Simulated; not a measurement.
# CH$_{6}$FSi: geometry relaxation

CH$_{6}$FSi, multiplicity 2, computed with UKS r2SCAN-D4/def2-SVP.

The input holds or restrains some coordinates. Figures and captions count atoms from 1; the log counts them from 0 in places.

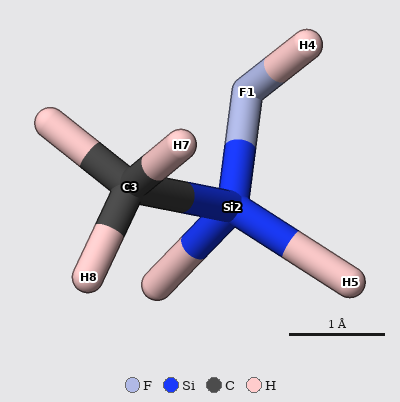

The input geometry (stick view, seen at a tilt; atoms are numbered from 1 in the order of the input).

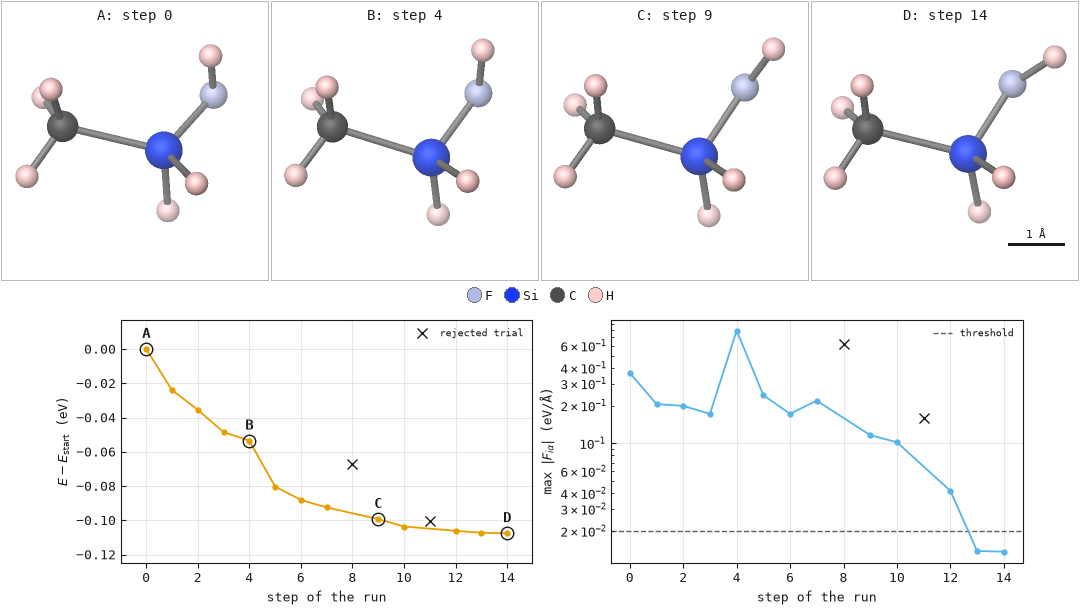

Frames of the restrained relaxation (ball-and-stick view, seen on its broad side) above the curves, on which the letters mark them (the first geometry is step 0 here and step 1 in the log).

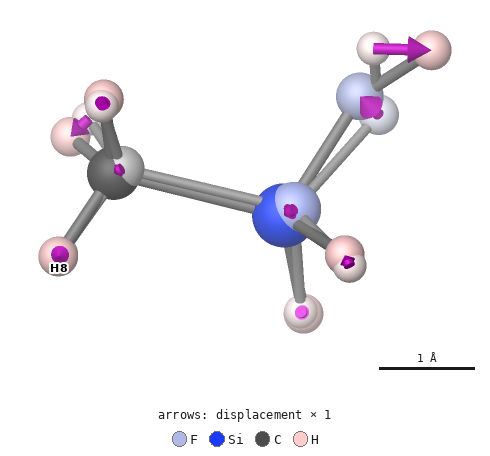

Start (faint) and end (solid) with the displacements as pink arrows, at true length (ball-and-stick view, seen on its broad side). The two geometries are laid on each other by the best rigid fit. After 14 geometry steps the energy has fallen by 0.108 eV. Largest force component: 0.36 eV/Å at the start, 0.014 eV/Å at the end. The line search rejected the trial steps at points 8, 11 (counted from 0) and went back. H4 moves most after the best rigid fit: 0.61 Å. Largest moves by element: H 0.61 Å, F 0.38 Å, Si 0.16 Å, C 0.11 Å. Distances before and after: Si2–C3 1.870 → 1.863 Å. Among the angles that change: Si2–F1–H4 90.3° → 125.3°, F1–Si2–H5 116.2° → 103.4°, F1–Si2–H6 95.4° → 108.1°. (Atoms are counted from 1 in the order of the input.)

The input and output of the run follow.

### Input file
```yaml
crystal:
  periodic: [false, false, false]
  atoms:
    - { symbol: F, position_ang: [-0.696238, -0.834361, 1.527816] }
    - { symbol: Si, position_ang: [-0.463432, -0.591398, 0.026054] }
    - { symbol: C, position_ang: [0.751481, 0.747229, -0.453581] }
    - { symbol: H, position_ang: [-1.245971, 0.097144, 1.599565] }
    - { symbol: H, position_ang: [-1.674317, -0.621651, -0.840217] }
    - { symbol: H, position_ang: [0.22837, -1.892212, -0.222387] }
    - { symbol: H, position_ang: [0.306123, 1.752234, -0.479342] }
    - { symbol: H, position_ang: [1.219638, 0.562781, -1.436787] }
    - { symbol: H, position_ang: [1.574344, 0.780334, 0.278876] }
magnetization:
  spin_polarized: true
  initial_magnetization: 1
basis:
  gaussian: { orbitals: def2-SVP }
hamiltonian:
  xc: r2scan
  dispersion: d4
output:
  forces: true
relax:
  f_tol: 0.02
  max_steps: 50
  escape_saddle: false
  constraints: [{ distance: [0, 3] }, { distance: [0, 1] }]
```

Launch command:
```bash
dft run input.yaml --threads 1 --pin off --max-ram 2560MiB --backend cpu --events-out ev --progress --plain --runs-dir out
```

### The program's output
```
The last accepted step is kept in [file] (removed where the run ends without a failure and the disk answers)
Engine: dft, x86_64-unknown-linux-gnu
Functional definition: r2SCAN
  parameter k0 = 0.174
  parameter k1 = 0.065
  parameter a1 = 4.9479
  exchange = r2scan_x(k0 = k0, k1 = k1, a1 = a1)
  correlation = r2scan_c
850 factors; their error is unknown
mean field evaluation 1: about -11711.8938 eV, gradient 3.5e1 eV
mean field evaluation 2: about -11707.4341 eV, gradient 4.3e1 eV
mean field evaluation 4: about -11717.7732 eV, gradient 1.6e0 eV
mean field evaluation 8: about -11717.7847 eV, gradient 2.9e-2 eV
mean field evaluation 16: about -11717.7327 eV, gradient 8.3e-5 eV
mean field -11717.73266331 eV, -430.6187328123 hartree, gradient 8.3e-5 eV, S^2 0.751813; 0 other end points of the search recorded, 0 dependent functions left out
the calculation of the forces begins
reference -11717.73267416 eV, -430.6187332108 hartree; 18, 17 occupied and 58, 59 virtual orbitals, 850 factors
relax step   1: F+E_penalty+E_count = -11717.76259192 eV  Δ(F+E_penalty+E_count) = +0.000e0 eV  max|allowed force component| = 3.644e-1 eV/Å  Δτ_max = 0.0000 Å  (30 SCF iters, accepted)
  distance F 0 - H 3 held at 1.084000 Å   reaction = -5.1795e0 eV/Å
  distance F 0 - Si 1 held at 1.538999 Å   reaction = -7.7882e0 eV/Å
these checks for a lower state are left out or cut short: starts, cluster_reference, orbital_swaps, neighbouring_geometries, increment
850 factors; their error is unknown
mean field -11717.75658059 eV, -430.6196117559 hartree, gradient 2.0e-5 eV, S^2 0.751769; 0 other end points of the search recorded, 0 dependent functions left out
[... from here on the field's lines of each further geometry are left out, up to the last ...]
relax step   2: F+E_penalty+E_count = -11717.78656592 eV  Δ(F+E_penalty+E_count) = -2.397e-2 eV  max|allowed force component| = 2.057e-1 eV/Å  Δτ_max = 0.0352 Å  (32 SCF iters, accepted)
relax step   3: F+E_penalty+E_count = -11717.79807090 eV  Δ(F+E_penalty+E_count) = -1.150e-2 eV  max|allowed force component| = 1.992e-1 eV/Å  Δτ_max = 0.0262 Å  (32 SCF iters, accepted)
relax step   4: F+E_penalty+E_count = -11717.81109076 eV  Δ(F+E_penalty+E_count) = -1.302e-2 eV  max|allowed force component| = 1.718e-1 eV/Å  Δτ_max = 0.0346 Å  (34 SCF iters, accepted)
relax step   5: F+E_penalty+E_count = -11717.81610404 eV  Δ(F+E_penalty+E_count) = -5.013e-3 eV  max|allowed force component| = 7.939e-1 eV/Å  Δτ_max = 0.0910 Å  (31 SCF iters, accepted)
relax step   6: F+E_penalty+E_count = -11717.84287583 eV  Δ(F+E_penalty+E_count) = -2.677e-2 eV  max|allowed force component| = 2.421e-1 eV/Å  Δτ_max = 0.0683 Å  (31 SCF iters, accepted)
relax step   7: F+E_penalty+E_count = -11717.85068842 eV  Δ(F+E_penalty+E_count) = -7.813e-3 eV  max|allowed force component| = 1.720e-1 eV/Å  Δτ_max = 0.0770 Å  (31 SCF iters, accepted)
relax step   8: F+E_penalty+E_count = -11717.85506546 eV  Δ(F+E_penalty+E_count) = -4.377e-3 eV  max|allowed force component| = 2.190e-1 eV/Å  Δτ_max = 0.1905 Å  (32 SCF iters, accepted)
relax step   9: F+E_penalty+E_count = -11717.83001888 eV  Δ(F+E_penalty+E_count) = +2.505e-2 eV  max|allowed force component| = 6.211e-1 eV/Å  Δτ_max = 0.1670 Å  (31 SCF iters, rejected (line search))
relax step  10: F+E_penalty+E_count = -11717.86188998 eV  Δ(F+E_penalty+E_count) = -6.825e-3 eV  max|allowed force component| = 1.162e-1 eV/Å  Δτ_max = 0.0834 Å  (32 SCF iters, accepted)
relax step  11: F+E_penalty+E_count = -11717.86622280 eV  Δ(F+E_penalty+E_count) = -4.333e-3 eV  max|allowed force component| = 1.021e-1 eV/Å  Δτ_max = 0.0950 Å  (32 SCF iters, accepted)
relax step  12: F+E_penalty+E_count = -11717.86294537 eV  Δ(F+E_penalty+E_count) = +3.277e-3 eV  max|allowed force component| = 1.601e-1 eV/Å  Δτ_max = 0.1440 Å  (32 SCF iters, rejected (line search))
relax step  13: F+E_penalty+E_count = -11717.86873466 eV  Δ(F+E_penalty+E_count) = -2.512e-3 eV  max|allowed force component| = 4.178e-2 eV/Å  Δτ_max = 0.0714 Å  (32 SCF iters, accepted)
relax step  14: F+E_penalty+E_count = -11717.86987931 eV  Δ(F+E_penalty+E_count) = -1.145e-3 eV  max|allowed force component| = 1.384e-2 eV/Å  Δτ_max = 0.0556 Å  (32 SCF iters, accepted)
the calculation of the forces begins
reference -11717.83983240 eV, -430.6226712034 hartree; 18, 17 occupied and 58, 59 virtual orbitals, 850 factors
relax step  15: F+E_penalty+E_count = -11717.87015281 eV  Δ(F+E_penalty+E_count) = -2.735e-4 eV  max|allowed force component| = 1.367e-2 eV/Å  Δτ_max = 0.0288 Å  (32 SCF iters, accepted)
  distance F 0 - H 3 held at 1.084000 Å   reaction = -6.0444e0 eV/Å
  distance F 0 - Si 1 held at 1.538999 Å   reaction = -6.6031e0 eV/Å
850 factors; their error is unknown
mean field evaluation 128: about -11717.8398 eV, gradient 1.5e-3 eV
mean field -11717.83982112 eV, -430.6226707891 hartree, gradient 1.6e-5 eV, S^2 0.751795; 1 other end points of the search recorded, 0 dependent functions left out
the calculation of the forces begins
reference -11717.83983240 eV, -430.6226712034 hartree; 18, 17 occupied and 58, 59 virtual orbitals, 850 factors
Total energy: -11717.87016408 eV, -430.6237858722 hartree
Atom 0 at    -0.731173    -0.453367     1.462133 Å, force     3.800205    -0.644545     4.385048 eV/Å
Atom 1 at    -0.322130    -0.629904    -0.010972 Å, force     1.757977    -0.743766    -6.317806 eV/Å
Atom 2 at     0.848301     0.732969    -0.505981 Å, force    -0.004600    -0.000256    -0.005344 eV/Å
Atom 3 at    -1.727027    -0.203990     1.810188 Å, force    -5.551575     1.391663     1.934556 eV/Å
Atom 4 at    -1.615933    -0.540658    -0.742721 Å, force     0.009778     0.000017     0.000032 eV/Å
Atom 5 at     0.272604    -1.984272    -0.165849 Å, force    -0.004855     0.009329     0.005541 eV/Å
Atom 6 at     0.372905     1.717221    -0.364638 Å, force    -0.000634    -0.008029     0.001678 eV/Å
Atom 7 at     1.126076     0.646042    -1.569953 Å, force     0.005952     0.002636     0.008400 eV/Å
Atom 8 at     1.776375     0.716059     0.087790 Å, force    -0.012249    -0.007048    -0.012105 eV/Å
Dipole moment:     0.387099     0.058834    -0.322650 e Å
```

### Trajectory as extended XYZ (Å, eV, eV/Å), 12 of the 15 frames kept, from step=1 to step=15
```
9
Properties=species:S:1:pos:R:3:forces:R:3 step=1 energy=-11717.76259
F    -0.6962   -0.8344    1.5278    1.4205  -5.4943   7.0136
Si   -0.4634   -0.5914    0.0261    1.4250   0.8651  -7.8896
C     0.7515    0.7472   -0.4536    0.1031   0.2225   0.1852
H    -1.2460    0.0971    1.5996   -2.7201   4.5674   0.5029
H    -1.6743   -0.6217   -0.8402   -0.1023   0.0370   0.1505
H     0.2284   -1.8922   -0.2224    0.0312  -0.0473  -0.0288
H     0.3061    1.7522   -0.4793   -0.0625   0.0113   0.0194
H     1.2196    0.5628   -1.4368   -0.1247  -0.1575   0.0024
H     1.5743    0.7803    0.2789    0.0298  -0.0042   0.0444
9
Properties=species:S:1:pos:R:3:forces:R:3 step=2 energy=-11717.78657
F    -0.6973   -0.8193    1.5129    1.4391  -5.6023   6.9111
Si   -0.4474   -0.6109    0.0087    1.3717   0.8396  -7.5623
C     0.7523    0.7514   -0.4389    0.0612   0.0449   0.0756
H    -1.2348    0.1200    1.5752   -2.7945   4.7762   0.5179
H    -1.6831   -0.6093   -0.8238   -0.0053  -0.0162   0.0923
H     0.2408   -1.9180   -0.2303   -0.0116   0.0306  -0.0291
H     0.2900    1.7497   -0.4641   -0.0296  -0.0417   0.0081
H     1.1987    0.5489   -1.4285   -0.0162  -0.0160  -0.0002
H     1.5807    0.7876    0.2888   -0.0148  -0.0151  -0.0133
9
Properties=species:S:1:pos:R:3:forces:R:3 step=4 energy=-11717.81109
F    -0.7006   -0.7652    1.4854    1.6849  -5.3804   6.3698
Si   -0.4182   -0.6383   -0.0221    1.3682   0.4959  -7.0588
C     0.7633    0.7471   -0.4364   -0.0662  -0.0900  -0.0639
H    -1.2682    0.1524    1.5905   -3.0547   4.8645   0.7275
H    -1.6911   -0.6175   -0.7902    0.0439   0.0009  -0.0202
H     0.2576   -1.9513   -0.2506   -0.0311   0.0584   0.0189
H     0.2688    1.7299   -0.4299    0.0272  -0.0162   0.0089
H     1.1974    0.5724   -1.4371    0.0210   0.0520   0.0278
H     1.5911    0.7707    0.2903    0.0068   0.0150  -0.0100
9
Properties=species:S:1:pos:R:3:forces:R:3 step=5 energy=-11717.81610
F    -0.7106   -0.6963    1.4446    1.8981  -4.7622   5.4154
Si   -0.3830   -0.6838   -0.0591    1.2169   0.8477  -6.3664
C     0.7724    0.7296   -0.4453   -0.0640  -0.0561  -0.1323
H    -1.3209    0.1729    1.6617   -3.3896   4.7432   1.3013
H    -1.6712   -0.6234   -0.7823   -0.0753   0.0101  -0.1357
H     0.2580   -1.9620   -0.2476    0.3771  -0.7930  -0.1415
H     0.2485    1.6972   -0.3852    0.0384  -0.0509  -0.0223
H     1.1994    0.6142   -1.4588   -0.0220   0.0668   0.0753
H     1.6073    0.7517    0.2722    0.0204  -0.0057   0.0062
9
Properties=species:S:1:pos:R:3:forces:R:3 step=6 energy=-11717.84288
F    -0.7218   -0.6462    1.4274    2.0488  -4.3559   4.8834
Si   -0.3685   -0.6969   -0.0696    1.4947   0.0249  -6.3486
C     0.7797    0.7228   -0.4525   -0.0371  -0.0134  -0.1821
H    -1.3618    0.1799    1.7160   -3.5937   4.5617   1.6595
H    -1.6669   -0.6185   -0.7882    0.0427  -0.0160  -0.0849
H     0.2764   -2.0121   -0.2531    0.0425  -0.1562  -0.0477
H     0.2405    1.6815   -0.3623    0.0529  -0.0729  -0.0285
H     1.2005    0.6455   -1.4737   -0.0742   0.0378   0.1272
H     1.6220    0.7441    0.2560    0.0234  -0.0100   0.0217
9
Properties=species:S:1:pos:R:3:forces:R:3 step=7 energy=-11717.85069
F    -0.7250   -0.6288    1.4332    2.2884  -4.0190   4.6070
Si   -0.3594   -0.6911   -0.0604    1.5686  -0.0946  -6.3675
C     0.7890    0.7255   -0.4597   -0.0469  -0.0493  -0.1159
H    -1.4138    0.1423    1.7586   -3.8744   4.2847   1.8430
H    -1.6464   -0.6077   -0.7986    0.0068  -0.0022  -0.0386
H     0.2694   -2.0173   -0.2530    0.0451  -0.0803  -0.0246
H     0.2529    1.6860   -0.3705    0.0377  -0.0693  -0.0254
H     1.1921    0.6399   -1.4865   -0.0557   0.0388   0.1120
H     1.6410    0.7514    0.2368    0.0304  -0.0089   0.0102
9
Properties=species:S:1:pos:R:3:forces:R:3 step=9 energy=-11717.83002 accepted=F
F    -0.7533   -0.5908    1.4964    3.3160  -2.5445   4.2628
Si   -0.3556   -0.6179    0.0099    2.0978  -0.7410  -6.8217
C     0.8355    0.7363   -0.4882   -0.0511   0.0689   0.2134
H    -1.6472   -0.0862    1.8449   -5.0372   2.8348   1.9715
H    -1.6089   -0.5551   -0.8036    0.0546   0.0901   0.2373
H     0.2878   -1.9645   -0.2276   -0.2007   0.3205   0.1409
H     0.3473    1.7208   -0.4222    0.0376   0.0696   0.0434
H     1.1409    0.5970   -1.5401   -0.0233  -0.0678   0.0405
H     1.7534    0.7605    0.1305   -0.1937  -0.0307  -0.0881
9
Properties=species:S:1:pos:R:3:forces:R:3 step=10 energy=-11717.86189
F    -0.7436   -0.5354    1.4436    3.1260  -2.4289   4.2571
Si   -0.3271   -0.6757   -0.0313    1.7873  -0.4877  -6.3713
C     0.8237    0.7246   -0.4823   -0.0070  -0.0436  -0.0156
H    -1.6076    0.0034    1.8153   -4.8625   2.9887   2.0635
H    -1.6116   -0.5804   -0.7782    0.0138  -0.0113  -0.0106
H     0.2864   -2.0181   -0.2257   -0.0215   0.0295   0.0384
H     0.3104    1.6910   -0.3461    0.0092  -0.0265   0.0091
H     1.1378    0.6591   -1.5394   -0.0067  -0.0109   0.0696
H     1.7316    0.7317    0.1441   -0.0385  -0.0093  -0.0403
9
Properties=species:S:1:pos:R:3:forces:R:3 step=11 energy=-11717.86622
F    -0.7344   -0.5119    1.4593    3.4742  -1.8480   4.4529
Si   -0.3255   -0.6553   -0.0174    1.8281  -0.6375  -6.4085
C     0.8318    0.7300   -0.4914    0.0471  -0.0671   0.0417
H    -1.6660   -0.0671    1.7899   -5.2220   2.4657   1.8581
H    -1.6108   -0.5702   -0.7645    0.0085   0.0051   0.0259
H     0.2885   -2.0012   -0.1936   -0.0365   0.0461   0.0286
H     0.3335    1.7004   -0.3318    0.0545   0.0020  -0.0117
H     1.1213    0.6637   -1.5548   -0.0518   0.0055   0.0318
H     1.7616    0.7118    0.1043   -0.1021   0.0281  -0.0187
9
Properties=species:S:1:pos:R:3:forces:R:3 step=12 energy=-11717.86295 accepted=F
F    -0.7585   -0.4309    1.4582    3.6570  -0.5702   4.2455
Si   -0.3114   -0.6448    0.0012    1.9187  -0.7959  -6.4582
C     0.8515    0.7288   -0.5061    0.0984  -0.0576   0.0450
H    -1.7466   -0.1805    1.8270   -5.5021   1.3918   2.0189
H    -1.5930   -0.5513   -0.7584    0.0434  -0.0373   0.0330
H     0.2877   -2.0030   -0.1716   -0.0642   0.1065   0.1022
H     0.3722    1.7066   -0.3293    0.0251  -0.0269   0.0048
H     1.0968    0.6702   -1.5832   -0.0160  -0.0201   0.1133
H     1.8013    0.7049    0.0622   -0.1601   0.0097  -0.1044
9
Properties=species:S:1:pos:R:3:forces:R:3 step=14 energy=-11717.86988
F    -0.7226   -0.4757    1.4653    3.7865  -0.9497   4.4359
Si   -0.3237   -0.6326   -0.0128    1.7048  -0.6820  -6.3533
C     0.8439    0.7327   -0.5043    0.0138  -0.0035   0.0131
H    -1.7089   -0.1824    1.8062   -5.4950   1.6303   1.9051
H    -1.6218   -0.5345   -0.7346    0.0017  -0.0012  -0.0040
H     0.2687   -1.9852   -0.1842    0.0000  -0.0029   0.0056
H     0.3586    1.7142   -0.3826   -0.0010   0.0080  -0.0003
H     1.1460    0.6350   -1.5605   -0.0108   0.0012   0.0009
H     1.7598    0.7286    0.1077   -0.0002  -0.0003  -0.0030
9
Properties=species:S:1:pos:R:3:forces:R:3 step=15 energy=-11717.87015
F    -0.7312   -0.4534    1.4621    3.8002  -0.6445   4.3850
Si   -0.3221   -0.6299   -0.0110    1.7580  -0.7438  -6.3178
C     0.8483    0.7330   -0.5060   -0.0046  -0.0003  -0.0053
H    -1.7270   -0.2040    1.8102   -5.5516   1.3917   1.9346
H    -1.6159   -0.5407   -0.7427    0.0098   0.0000   0.0000
H     0.2726   -1.9843   -0.1658   -0.0049   0.0093   0.0055
H     0.3729    1.7172   -0.3646   -0.0006  -0.0080   0.0017
H     1.1261    0.6460   -1.5700    0.0060   0.0026   0.0084
H     1.7764    0.7161    0.0878   -0.0122  -0.0070  -0.0121
```

### Key numbers

```tsv
quantity	value
outcome	converged under the restraints of the input
total energy	−11717.8702 eV
mean-field energy	−11717.8398 eV
⟨S²⟩	0.752
largest force (length of the vector) at the end, held atoms and coordinates included	6.600 eV/Å
hardware	1 thread of Intel Xeon (Emerald Rapids), 12 GiB of memory available, shared host
wall time	63 s
peak memory	0.22 GiB
```
